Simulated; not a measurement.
# Li5Ge: a trial structure relaxed

Where does this trial cell of Li5Ge go when cell and atoms are let free?

Program: an electronic-structure code. Level of theory: DFT PBE, scalar-relativistic, plane waves, PAW. These are calculated values, not measurements.

**1. The structure to begin with**

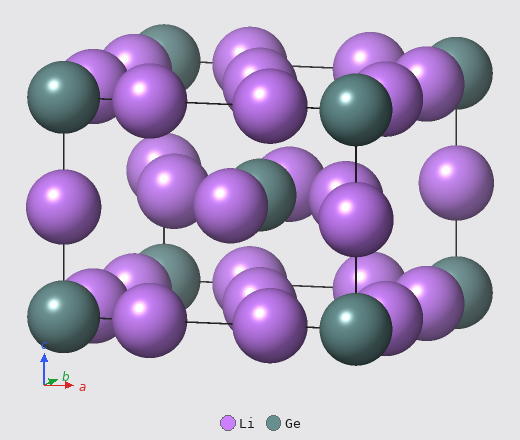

The starting structure, seen slightly off an axis (lithium purple, germanium teal). Atoms on the faces are drawn again on the opposite ones. The cell drawn here is the conventional one.

Structure file:

```
CELL_PARAMETERS angstrom
-3.01083 3.01083 2.15497
3.01083 -3.01083 2.15497
3.01083 3.01083 -2.15497
ATOMIC_POSITIONS crystal
Li 0.00000 0.70597 0.70597
Li 0.00000 0.29403 0.29403
Li 0.70597 0.00000 0.70597
Li 0.29403 0.00000 0.29403
Li 0.50000 0.50000 0.00000
Ge 0.00000 0.00000 0.00000
```

Recipe of the guess: random cell by space group and Wyckoff sites (I4/mmm, No. 139). Lengths come from tabulated atomic sizes and are only a guess.

**2. The guess as it stands, on a coarse mesh**

Contents of input.yaml:

```yaml
crystal:
  lattice:
    - [-3.01083313, 3.01083313, 2.15496716]
    - [3.01083313, -3.01083313, 2.15496716]
    - [3.01083313, 3.01083313, -2.15496716]
  atoms:
    - { symbol: Li, position: [0.0, 0.70597191, 0.70597191] }
    - { symbol: Li, position: [0.0, 0.29402809, 0.29402809] }
    - { symbol: Li, position: [0.70597191, 0.0, 0.70597191] }
    - { symbol: Li, position: [0.29402809, 0.0, 0.29402809] }
    - { symbol: Li, position: [0.5, 0.5, 0.0] }
    - { symbol: Ge, position: [0.0, 0.0, 0.0] }
basis:
  ecutwfc: 420
kpoints:
  mp_grid: { grid: [6, 6, 6] }
hamiltonian:
  xc: pbe
scf:
  occupations: { method: gaussian, width: 0.1 }
  lower_state_search: "off"
output:
  forces: true
  stress: true
  eigenvalues: true
```

Launch:

```sh
$ dft run input.yaml --threads 1 --pin off --max-ram 2048MiB --backend cpu --events-out ev --progress --plain --runs-dir out
```

What it wrote, cut to the lines that bear on the results:

```text
[...]
SCF converged after 7 iterations
Free energy (F): -5310.276494 eV
[...]
E sigma→0 (E₀):  -5310.264304 eV
Entropy (-TS):   -0.024380 eV (-4.063 meV/atom)
Fermi energy:    4.626677 eV
[...]
--- Forces (eV/Å), atoms counted from 1 ---
  atom   1  Li    -6.71935139     0.00000000     0.00000000
  atom   2  Li     6.71935139     0.00000000    -0.00000000
  atom   3  Li     0.00000000    -6.71935139    -0.00000000
  atom   4  Li    -0.00000000     6.71935139    -0.00000000
  atom   5  Li     0.00000000    -0.00000000    -0.00000000
  atom   6  Ge     0.00000000     0.00000000    -0.00000000
[...]
--- Stress (GPa, compression-positive) ---
       56.126000      -0.000000      -0.000000
       -0.000000      56.126000       0.000000
       -0.000000      -0.000000      16.822394
  P = ⅓ Tr σ = 43.0248 GPa (430.248 kbar)
--- Band table (eV; the first three rows and the last of 30) ---
  k-point 0: bands = ["-41.6310", "-41.5389", "-41.5389", "-41.5304", "-40.6571", "-19.6815", "-19.6149", "-19.4497", "-19.4497", "-19.4431", "-4.0464", "2.7550", "3.5350", "4.3240", "4.3240", "5.6114", "8.4570", "8.4570", "8.5422", "9.0251", "9.0251"]
[...]
```

Run time: 5.5 s. Hardware: 1 thread of Arm Neoverse N1, shared host; peak memory 0.39 GiB.

From the probe: pressure 43.0 GPa, largest force 6.72 eV/Å, gap on this mesh none (metal). A cheap, loose relaxation comes first.

**3. Rough relaxation on the coarse mesh**

Changes to input.yaml since step 2:

```diff
@@ -25 +25,6 @@
   eigenvalues: true
+relax:
+  adjacent_minimum: "off"
+  f_tol: 0.04
+  max_steps: 70
+  cell: { stress_tol: 0.4 }
```

Launch:

```sh
$ dft run input.yaml --threads 1 --pin off --max-ram 2048MiB --backend cpu --events-out ev --progress --plain --runs-dir out
```

What it wrote:

```text
Warning: RAYON_NUM_THREADS=1 ignored (pool sized by the plan → 1); use --threads N
Engine: dft, aarch64-unknown-linux-gnu
Pseudopotentials: kind: paw
Pseudopotential: Li, paw, valence charge 3, recommended cutoff 420 eV (normal), Li.paw
Pseudopotential: Ge, paw, valence charge 14, recommended cutoff 420 eV (normal), Ge.paw
Functional definition: PBE
  parameter kappa = 0.804
  parameter beta = 0.06672455060314922
  exchange = pbe_x(kappa = kappa, mu = beta*pi^2/3)
  correlation = pbe_c(beta = beta)
Crystal: 6 atoms, lattice volume = 78.140 Å³
Basis set: ecut = 420 eV, 1503 PW (Γ), exchange–correlation on 64×64×64 points (8 copies of the dense FFT grid, shifted against one another)
Bands: 21, of which v1, the nominal top of the filled ones, is band 15 counted from 1 (14 counted from 0)
Symmetry: 16 space group operations
Space group: I4/mmm (ITA 139), of the structure as read, at distance tolerance 4.3e-5 Å
k-points: 30 of 216
Non-local potential: Li, projectors of the file, l = 0: 3, l = 1: 2, l = 2: 1
Non-local potential: Ge, projectors of the file, l = 0: 2, l = 1: 2, l = 2: 3, l = 3: 1
PAW form: soft (Blöchl's): semilocal exchange-correlation on the pseudo side does not see the compensation charge
PAW one-centre angular grid: Li, 110 points (default); XC on 64 Gauss nodes
PAW one-centre angular grid: Ge, 590 points (default); XC on 64 Gauss nodes
Initial density: superposition of atomic densities (neutral atoms: chi_scale 0, normalization atom), corrected by the library's trained network
Initial wavefunctions: pseudopotential atomic-orbital guess
Functional: x = pbe(κ = 0.804, μ = 0.2195149727645171), c = pbe(β = 0.06672455060314922)
SCF iter   1: F=—  HF=-5310.287377 eV  |F-HF|=—  |Δ(HF+E_count)|=         —  Δρ=6.06e-3  dr2=6.07e-2  ethr=1.77e-3  ⟨swp⟩=5.7  Hψ=3101  notcnv=0
preconditioner: auto → Kerker (q_TF=auto, 2.313 Å⁻¹)  [metal: Δε(μ)=0.038 eV  Ē_g=7.276 eV  σ=0.100 eV  W_gap=0.21  n_scr=16 (ndim 8)  ℏωp=12.6 eV  f_vac=0.000  D(μ)=4.90/eV (n_scr^D=54)]
SCF iter   2: F=—  HF=-5310.279108 eV  |F-HF|=—  |Δ(HF+E_count)|=   8.27e-3  Δρ=3.37e-3  dr2=1.66e-2  ethr=2.09e-4  ⟨swp⟩=1.0  Hψ=870  notcnv=0
SCF iter   3: F=—  HF=-5310.276767 eV  |F-HF|=—  |Δ(HF+E_count)|=   2.34e-3  Δρ=1.04e-3  dr2=1.49e-3  ethr=5.74e-5  ⟨swp⟩=1.5  Hψ=650  notcnv=0
SCF iter   4: F=—  HF=-5310.276816 eV  |F-HF|=—  |Δ(HF+E_count)|=   4.86e-5  Δρ=6.81e-4  dr2=3.75e-4  ethr=5.13e-6  ⟨swp⟩=2.0  Hψ=863  notcnv=0
SCF iter   5: F=—  HF=-5310.276500 eV  |F-HF|=—  |Δ(HF+E_count)|=   3.16e-4  Δρ=1.41e-4  dr2=1.58e-5  ethr=1.29e-6  ⟨swp⟩=2.0  Hψ=824  notcnv=0
SCF iter   6: F=—  HF=-5310.276494 eV  |F-HF|=—  |Δ(HF+E_count)|=   5.59e-6  Δρ=2.77e-5  dr2=1.00e-6  ethr=5.44e-8  ⟨swp⟩=2.2  Hψ=770  notcnv=0
SCF iter   7: F=-5310.276494 eV  HF=-5310.276494 eV  |F-HF|=7.69e-10  |Δ(HF+E_count)|=   7.72e-8  Δρ=5.30e-6  dr2=2.39e-8  ethr=3.45e-10  ⟨swp⟩=6.1  Hψ=2706  notcnv=0
SCF 1 converged in 7 iterations: F = -5310.276494 eV  dr2 = 2.39e-8
relax step   1: F+E_penalty+E_count = -5310.27649397 eV  Δ(F+E_penalty+E_count) = +0.000e0 eV  max|allowed force component| = 6.719e0 eV/Å  Δτ_max = 0.0000 Å  P = +43.025 GPa  Ω = 78.140 Å³  (7 SCF iters, dr2 threshold 1.00e-7 eV, accepted)
Crystal: 6 atoms, lattice volume = 89.619 Å³
Basis set: ecut = 420 eV, 1759 PW (Γ), exchange–correlation on 64×64×64 points (8 copies of the dense FFT grid, shifted against one another)
Initial density: handed on by an earlier stage of this run
Initial wavefunctions: those handed on with the density
iter 1 solved again at ethr=1.16e-3 eV; its pass at ethr=3.10e-3 eV (dr2=3.36e-1 eV) is discarded
SCF iter   1: F=—  HF=-5313.788000 eV  |F-HF|=—  |Δ(HF+E_count)|=         —  Δρ=1.08e-2  dr2=3.35e-1  ethr=1.16e-3  ⟨swp⟩=1.0  Hψ=3652  notcnv=0
preconditioner: auto → Kerker (q_TF=auto, 2.261 Å⁻¹)  [metal: Δε(μ)=0.034 eV  Ē_g=6.735 eV  σ=0.100 eV  W_gap=0.19  n_scr=16 (ndim 8)  ℏωp=11.8 eV  f_vac=0.000  D(μ)=4.05/eV (n_scr^D=38)]
SCF iter   2: F=—  HF=-5313.732151 eV  |F-HF|=—  |Δ(HF+E_count)|=   5.58e-2  Δρ=5.10e-3  dr2=6.49e-2  ethr=1.15e-3  ⟨swp⟩=1.7  Hψ=685  notcnv=0
SCF iter   3: F=—  HF=-5313.719054 eV  |F-HF|=—  |Δ(HF+E_count)|=   1.31e-2  Δρ=1.46e-3  dr2=2.90e-3  ethr=2.24e-4  ⟨swp⟩=2.2  Hψ=955  notcnv=0
SCF iter   4: F=—  HF=-5313.717918 eV  |F-HF|=—  |Δ(HF+E_count)|=   1.14e-3  Δρ=7.24e-4  dr2=8.80e-4  ethr=9.99e-6  ⟨swp⟩=2.0  Hψ=902  notcnv=0
SCF iter   5: F=—  HF=-5313.717732 eV  |F-HF|=—  |Δ(HF+E_count)|=   1.86e-4  Δρ=1.48e-4  dr2=2.15e-5  ethr=3.03e-6  ⟨swp⟩=2.0  Hψ=715  notcnv=0
SCF iter   6: F=—  HF=-5313.717748 eV  |F-HF|=—  |Δ(HF+E_count)|=   1.68e-5  Δρ=3.99e-5  dr2=1.77e-6  ethr=7.41e-8  ⟨swp⟩=2.0  Hψ=885  notcnv=0
SCF iter   7: F=-5313.717748 eV  HF=-5313.717748 eV  |F-HF|=1.61e-8  |Δ(HF+E_count)|=   1.82e-7  Δρ=7.77e-6  dr2=8.96e-8  ethr=2.07e-9  ⟨swp⟩=7.3  Hψ=3073  notcnv=0
SCF 2 converged in 7 iterations: F = -5313.717748 eV  dr2 = 8.96e-8
relax step   2: F+E_penalty+E_count = -5313.71774824 eV  Δ(F+E_penalty+E_count) = -3.441e0 eV  max|allowed force component| = 3.976e0 eV/Å  Δτ_max = 0.0454 Å  P = +25.621 GPa  Ω = 89.619 Å³  energy of the carried Pulay correction = -8.384e-4 eV  (7 SCF iters, dr2 threshold 6.00e-7 eV, accepted)
Crystal: 6 atoms, lattice volume = 100.844 Å³
Basis set: ecut = 420 eV, 1943 PW (Γ), exchange–correlation on 64×64×64 points (8 copies of the dense FFT grid, shifted against one another)
SCF iter   1: F=—  HF=-5316.359810 eV  |F-HF|=—  |Δ(HF+E_count)|=         —  Δρ=1.69e-2  dr2=1.08e0  ethr=3.10e-3  ⟨swp⟩=6.8  Hψ=3285  notcnv=0
preconditioner: auto → Kerker (q_TF=auto, 2.217 Å⁻¹)  [metal: Δε(μ)=0.029 eV  Ē_g=6.223 eV  σ=0.100 eV  W_gap=0.16  n_scr=16 (ndim 8)  ℏωp=11.1 eV  f_vac=0.000  D(μ)=4.17/eV (n_scr^D=38)]
SCF iter   2: F=—  HF=-5316.188724 eV  |F-HF|=—  |Δ(HF+E_count)|=   1.71e-1  Δρ=6.81e-3  dr2=1.58e-1  ethr=3.10e-3  ⟨swp⟩=1.2  Hψ=879  notcnv=0  defer=21
SCF iter   3: F=—  HF=-5316.157677 eV  |F-HF|=—  |Δ(HF+E_count)|=   3.10e-2  Δρ=1.91e-3  dr2=7.82e-3  ethr=5.46e-4  ⟨swp⟩=2.8  Hψ=972  notcnv=0  defer=43
SCF iter   4: F=—  HF=-5316.155439 eV  |F-HF|=—  |Δ(HF+E_count)|=   2.24e-3  Δρ=9.21e-4  dr2=1.75e-3  ethr=2.70e-5  ⟨swp⟩=2.0  Hψ=803  notcnv=0  defer=43
SCF iter   5: F=—  HF=-5316.155266 eV  |F-HF|=—  |Δ(HF+E_count)|=   1.73e-4  Δρ=3.78e-4  dr2=4.32e-4  ethr=6.04e-6  ⟨swp⟩=2.0  Hψ=710  notcnv=0  defer=43
SCF iter   6: F=—  HF=-5316.155177 eV  |F-HF|=—  |Δ(HF+E_count)|=   8.84e-5  Δρ=5.62e-5  dr2=4.58e-6  ethr=1.49e-6  ⟨swp⟩=2.7  Hψ=921  notcnv=0  defer=45
SCF iter   7: F=—  HF=-5316.155178 eV  |F-HF|=—  |Δ(HF+E_count)|=   5.00e-7  Δρ=1.70e-5  dr2=6.23e-7  ethr=2.07e-9  ⟨swp⟩=9.8  Hψ=3363  notcnv=0
SCF iter   8: F=-5316.155178 eV  HF=-5316.155178 eV  |F-HF|=5.99e-9  |Δ(HF+E_count)|=   2.61e-8  Δρ=4.55e-6  dr2=4.27e-8  ethr=2.07e-9  ⟨swp⟩=4.0  Hψ=1791  notcnv=0
SCF 3 converged in 8 iterations: F = -5316.155178 eV  dr2 = 4.27e-8
relax step   3: F+E_penalty+E_count = -5316.15517799 eV  Δ(F+E_penalty+E_count) = -2.437e0 eV  max|allowed force component| = 1.297e0 eV/Å  Δτ_max = 0.0942 Å  P = +13.131 GPa  Ω = 100.844 Å³  energy of the carried Pulay correction = -1.555e-3 eV  (8 SCF iters, dr2 threshold 6.00e-7 eV, accepted)
[... 12 lines left out ...]
relax step   4: F+E_penalty+E_count = -5317.02852288 eV  Δ(F+E_penalty+E_count) = -8.733e-1 eV  max|allowed force component| = 4.978e-1 eV/Å  Δτ_max = 0.0189 Å  P = +6.834 GPa  Ω = 113.219 Å³  energy of the carried Pulay correction = -2.250e-3 eV  (7 SCF iters, dr2 threshold 6.00e-7 eV, accepted)
[... 11 lines left out ...]
relax step   5: F+E_penalty+E_count = -5317.41736626 eV  Δ(F+E_penalty+E_count) = -3.888e-1 eV  max|allowed force component| = 1.406e-1 eV/Å  Δτ_max = 0.0020 Å  P = +2.318 GPa  Ω = 126.077 Å³  energy of the carried Pulay correction = -2.885e-3 eV  (6 SCF iters, dr2 threshold 6.00e-7 eV, accepted)
[... 11 lines left out ...]
relax step   6: F+E_penalty+E_count = -5317.47890113 eV  Δ(F+E_penalty+E_count) = -6.153e-2 eV  max|allowed force component| = 3.227e-2 eV/Å  Δτ_max = 0.0103 Å  P = -0.156 GPa  Ω = 134.229 Å³  energy of the carried Pulay correction = -3.249e-3 eV  (6 SCF iters, dr2 threshold 6.00e-7 eV, accepted)
[... 14 lines left out ...]
relax step   7: F+E_penalty+E_count = -5317.71917854 eV  Δ(F+E_penalty+E_count) = -2.403e-1 eV  max|allowed force component| = 2.777e-2 eV/Å  Δτ_max = 0.0000 Å  P = +2.393 GPa  Ω = 134.229 Å³  stress off target by 2.95e0 GPa  SCF on the basis re-selected at this cell (its energy is not comparable with the rows above)  (9 SCF iters)
[... 12 lines left out ...]
relax step   8: F+E_penalty+E_count = -5317.83223815 eV  Δ(F+E_penalty+E_count) = -1.131e-1 eV  max|allowed force component| = 1.177e-2 eV/Å  Δτ_max = 0.0195 Å  P = +1.229 GPa  Ω = 143.128 Å³  energy of the carried Pulay correction = -3.886e-4 eV  (6 SCF iters, dr2 threshold 6.00e-7 eV, accepted)
[... 12 lines left out ...]
relax step   9: F+E_penalty+E_count = -5317.89334489 eV  Δ(F+E_penalty+E_count) = -6.111e-2 eV  max|allowed force component| = 2.570e-2 eV/Å  Δτ_max = 0.0448 Å  P = +0.220 GPa  Ω = 155.295 Å³  energy of the carried Pulay correction = -1.134e-3 eV  (7 SCF iters, dr2 threshold 6.00e-7 eV, accepted)
Basis set: ecut = 420 eV, 3061 PW (Γ), exchange–correlation on 90×90×90 points (8 copies of the dense FFT grid, shifted against one another)
iter 1 solved again at ethr=3.30e-6 eV; its pass at ethr=3.10e-3 eV (dr2=9.57e-4 eV) is discarded
SCF iter   1: F=—  HF=-5317.833697 eV  |F-HF|=—  |Δ(HF+E_count)|=         —  Δρ=1.36e-3  dr2=8.95e-4  ethr=3.30e-6  ⟨swp⟩=1.4  Hψ=3914  notcnv=0
preconditioner: auto → Kerker (q_TF=auto, 2.063 Å⁻¹)  [metal: Δε(μ)=0.017 eV  Ē_g=5.285 eV  σ=0.100 eV  W_gap=0.09  n_scr=16 (ndim 8)  ℏωp=8.9 eV  f_vac=0.000  D(μ)=4.68/eV (n_scr^D=36)]
SCF iter   2: F=—  HF=-5317.881440 eV  |F-HF|=—  |Δ(HF+E_count)|=   4.77e-2  Δρ=6.76e-4  dr2=1.09e-4  ethr=3.09e-6  ⟨swp⟩=2.0  Hψ=743  notcnv=0
SCF iter   3: F=—  HF=-5317.889845 eV  |F-HF|=—  |Δ(HF+E_count)|=   8.40e-3  Δρ=4.30e-4  dr2=7.79e-5  ethr=3.76e-7  ⟨swp⟩=2.0  Hψ=723  notcnv=0
SCF iter   4: F=—  HF=-5317.894672 eV  |F-HF|=—  |Δ(HF+E_count)|=   4.83e-3  Δρ=9.92e-5  dr2=1.52e-5  ethr=2.69e-7  ⟨swp⟩=2.0  Hψ=736  notcnv=0
SCF iter   5: F=—  HF=-5317.894841 eV  |F-HF|=—  |Δ(HF+E_count)|=   1.69e-4  Δρ=3.64e-5  dr2=2.78e-6  ethr=5.23e-8  ⟨swp⟩=2.0  Hψ=871  notcnv=0
SCF iter   6: F=—  HF=-5317.894853 eV  |F-HF|=—  |Δ(HF+E_count)|=   1.13e-5  Δρ=1.19e-5  dr2=8.93e-7  ethr=9.57e-9  ⟨swp⟩=1.0  Hψ=630  notcnv=0
SCF iter   7: F=—  HF=-5317.894853 eV  |F-HF|=—  |Δ(HF+E_count)|=   6.59e-8  Δρ=3.90e-6  dr2=9.29e-8  ethr=3.08e-9  ⟨swp⟩=1.8  Hψ=664  notcnv=0
SCF iter   8: F=-5317.894853 eV  HF=-5317.894853 eV  |F-HF|=6.46e-11  |Δ(HF+E_count)|=   1.19e-8  Δρ=3.27e-7  dr2=3.01e-10  ethr=1.32e-11  ⟨swp⟩=3.0  Hψ=2100  notcnv=0
SCF 10 converged in 8 iterations: F = -5317.894853 eV  dr2 = 3.01e-10
relax step  10: F+E_penalty+E_count = -5317.89485266 eV  Δ(F+E_penalty+E_count) = -1.508e-3 eV  max|allowed force component| = 2.557e-2 eV/Å  Δτ_max = 0.0000 Å  P = +0.237 GPa  Ω = 155.295 Å³  stress off target by 3.10e-1 GPa  SCF on the basis re-selected at this cell (its energy is not comparable with the rows above)  (8 SCF iters)
basis re-selected at this cell: Δ(F+E_penalty+E_count) = -1.508e-3 eV, ΔP = +0.017 GPa vs the last step (what re-selecting the basis moved, of the pressure what is left beyond the Pulay correction that the steps carried, after the strain that the cell walked since its last selection, with what the two solves' SCF thresholds leave and, on support functions, any second-order correction that the steps lacked; it is no measure of the basis error at this ecutwfc). The dense FFT grid was sized anew with the basis: this SCF ran on 45×45×45 points, the steps before it on 40×40×40, so part of this shift can come from that change (see relax.cell in the input reference). This SCF's stress stands 3.10e-1 GPa from its target on what of the cell is left free (relax.cell.stress_tol is 4.00e-1 GPa) and its largest allowed force component is 2.56e-2 eV/Å (relax.f_tol is 4.00e-2 eV/Å): within both
SCF converged after 8 iterations
Free energy (F): -5317.894853 eV
Harris-Foulkes:  -5317.894853 eV  (|F-HF|=6.46e-11)
Internal energy: -5317.871359 eV  (E = F + TS)
E sigma→0 (E₀):  -5317.883106 eV
Entropy (-TS):   -0.023494 eV (-3.916 meV/atom)
Fermi energy:    0.820821 eV
--- Per-component energies (eV) ---
  E_band       = -690.227295
  E_kinetic    = 217.224118
  E_local      = -4085.768646  (includes V_loc(G=0)·N_el)
  E_nonlocal   = 251.086803
  E_hartree    = 1715.177282
  E_xc         = -125.630562
  E_vxc        = -128.970618  (∫ρ·V_xc dr)
  E_paw        = -2123.663211  (= ΣΔE_a)
  E_vpaw       = -374.154586  (= ΣTr[D̂ρ^β])
  E_aug_tail   = 0.000371  (compensation charges beyond the density's cutoff)
  E_ewald      = -1166.297513
  E_smearing   = -0.023494  (= −TS)
  E_closure    = 0.000000  (closes the sum)
  Σ components = -5317.894853   (vs F -5317.894853, Δ=0.00e0)
--- Forces (eV/Å), atoms counted from 1 ---
  atom   1  Li    -0.02556878     0.00000000     0.00000000
  atom   2  Li     0.02556878     0.00000000     0.00000000
  atom   3  Li     0.00000000    -0.02556878     0.00000000
  atom   4  Li     0.00000000     0.02556878    -0.00000000
  atom   5  Li     0.00000000     0.00000000     0.00000000
  atom   6  Ge     0.00000000     0.00000000    -0.00000000
  max |Σ_I F_I| component: 6.94e-18 eV/Å
--- Stress (GPa, compression-positive) ---
        0.309637       0.000000       0.000000
        0.000000       0.309637       0.000000
        0.000000       0.000000       0.091300
  P = ⅓ Tr σ = 0.2369 GPa (2.369 kbar)
--- Band table (eV; the first three rows and the last of 30) ---
  k-point 0: bands = ["-45.6421", "-45.6354", "-45.6354", "-45.6354", "-44.9262", "-22.2308", "-22.2263", "-22.2065", "-22.2049", "-22.2049", "-6.4013", "-0.6764", "0.3382", "0.3382", "0.7223", "2.2744", "3.9417", "4.0247", "4.0247", "4.5922", "5.1355"]
  k-point 1: bands = ["-45.6419", "-45.6358", "-45.6356", "-45.6351", "-44.9262", "-22.2308", "-22.2263", "-22.2065", "-22.2049", "-22.2049", "-6.3871", "-0.8497", "0.3486", "0.3760", "0.6826", "2.4115", "3.5911", "3.6856", "4.0120", "5.2592", "5.3957"]
  k-point 2: bands = ["-45.6414", "-45.6361", "-45.6361", "-45.6348", "-44.9262", "-22.2308", "-22.2263", "-22.2064", "-22.2049", "-22.2049", "-6.3580", "-1.1599", "0.3699", "0.6081", "0.6159", "1.8994", "3.3795", "3.9796", "4.3498", "5.0214", "6.0732"]
  k-point 29: bands = ["-45.6405", "-45.6370", "-45.6354", "-45.6354", "-44.9262", "-22.2308", "-22.2263", "-22.2064", "-22.2049", "-22.2049", "-6.2885", "-0.7942", "-0.7942", "-0.0997", "0.3212", "3.8208", "4.0767", "4.0767", "4.1677", "6.4308", "6.4308"]
--- Relaxed structure (8 steps of the walk, 8 accepted, 2 SCFs on fresh bases) ---
  F+E_penalty+E_count = -5317.89485266 eV   max|allowed force component| = 2.557e-2 eV/Å   (the final SCF, on the basis selected at the relaxed cell)
  cell:  # Å, volume = 155.2948 Å³
    - [-3.9523826203450136, 3.9523826203450136, 2.4853002992874242]
    - [3.9523826203450136, -3.9523826203450136, 2.4853002992874242]
    - [3.9523826203450136, 3.9523826203450136, -2.4853002992874242]
  atoms:
    - { symbol: Li, position: [-4.801338480845462e-19, 0.6923661659040371, 0.6923661659040371] }
    - { symbol: Li, position: [-4.801338480845463e-19, 0.307633834095963, 0.307633834095963] }
    - { symbol: Li, position: [0.6923661659040371, -4.801338480845443e-19, 0.6923661659040371] }
    - { symbol: Li, position: [0.307633834095963, -4.801338480845444e-19, 0.307633834095963] }
    - { symbol: Li, position: [0.5, 0.5, -9.602676961690942e-19] }
    - { symbol: Ge, position: [-4.801338480845464e-19, -4.8013384808454805e-19, -9.602676961690946e-19] }
```

It took 83 s on 1 thread of Arm Neoverse N1, shared host; peak memory 0.49 GiB.

Relaxation path:

```
step  E - E(step 1) (eV/cell)  largest force component (eV/Å)  pressure (GPa)  volume (Å³)
   1                   0.0000                          6.7194           43.02        78.14
   2                  -3.4413                          3.9763           25.62        89.62
   3                  -5.8787                          1.2967           13.13       100.84
   4                  -6.7520                          0.4978            6.83       113.22
   5                  -7.1409                          0.1406            2.32       126.08
   6                  -7.2024                          0.0323           -0.16       134.23
   7                  -7.4427                          0.0278            2.39       134.23
   8                  -7.5557                          0.0118            1.23       143.13
   9                  -7.6169                          0.0257            0.22       155.29
  10                  -7.6184                          0.0256            0.24       155.29
```

Step 1 is the start. Steps 7, 10 each repeat the geometry before them on a plane-wave basis chosen anew, so the energy can jump there without any move.

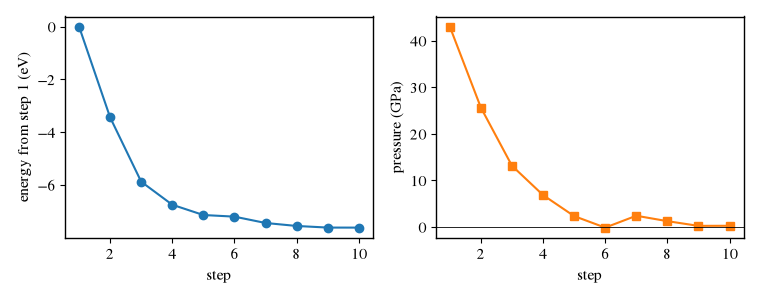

Energy and pressure along the relaxation.

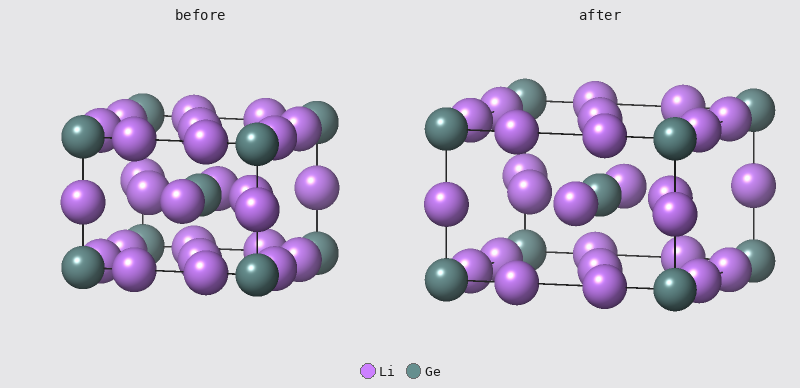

The structure before (left) and after (right) the relaxation, drawn at the same scale.

Lengths and angles in the start's conventional setting:

|  | before | after | change |
| --- | --- | --- | --- |
| a (Å) | 6.022 | 7.905 | +31.3 % |
| b (Å) | 6.022 | 7.905 | +31.3 % |
| c (Å) | 4.310 | 4.971 | +15.3 % |
| volume (Å³/atom) | 13.02 | 25.88 | +98.7 % |
| shortest distance (Å) | 1.771 | 2.432 | +37.3 % |
| space group (0.01 Å) | I4/mmm | I4/mmm | same |

The run keeps the 16 symmetry operations of the start, so it could not have lowered the symmetry.

(Continued in part 2 of 2.)
